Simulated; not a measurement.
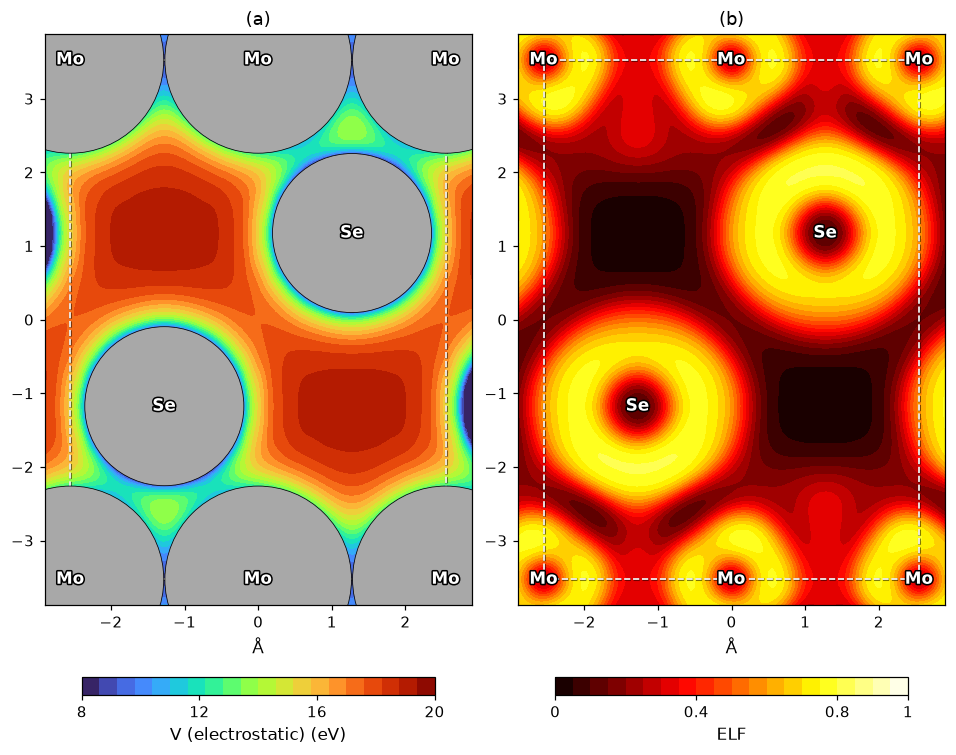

The picture shows: MoSe. (a) electrostatic potential energy of an electron; (b) ELF on the (110) plane of the conventional cell. Grey discs cover the atomic cores in the potential map.

Space group P6₃/mmc (the run itself found P-3m1); started from the NiAs prototype, which need not be the ambient phase; the program warned that a starting moment wasn't kept; spin-polarised, but the moments vanished.

Method: DFT PBE, scalar-relativistic, plane waves, PAW.

In a PAW calculation such maps are meaningful between the atoms, not at the nuclei.

```
CELL_PARAMETERS angstrom
4.07308 0.00000 0.00000
-2.03654 3.52739 0.00000
0.00000 0.00000 5.09853
ATOMIC_POSITIONS crystal
Mo 0.00000 0.00000 0.00000
Mo 0.00000 0.00000 0.50000
Se 0.33333 0.66667 0.25000
Se 0.66667 0.33333 0.75000
```

What do the fields say about this system?

- Atoms in the plane: Mo and Se.
- Mo–Mo (2.55 Å): the ELF is about 0.35 at the midpoint.
- Mo–Se (2.67 Å): the ELF is about 0.35 at the midpoint.
- The features right at Mo lie inside the PAW spheres, where the map follows smoothed inner orbitals and isn't to be read closely.
- Outside the cores the potential energy rises away from the atoms and is highest about 2.4 Å from the nearest atoms; its zero is arbitrary.

Time and hardware: the PBE single point behind this (4 atoms in its input) needed 44 s of wall time on 2 threads of Arm Neoverse V2, with a peak memory of 0.71 GiB. Command: `dft run input.yaml --threads 2 --pin off --max-ram 2662MiB --backend cpu --events-out ev --progress --plain --runs-dir out`. The host was shared, so the time is rough. The program was a development build.
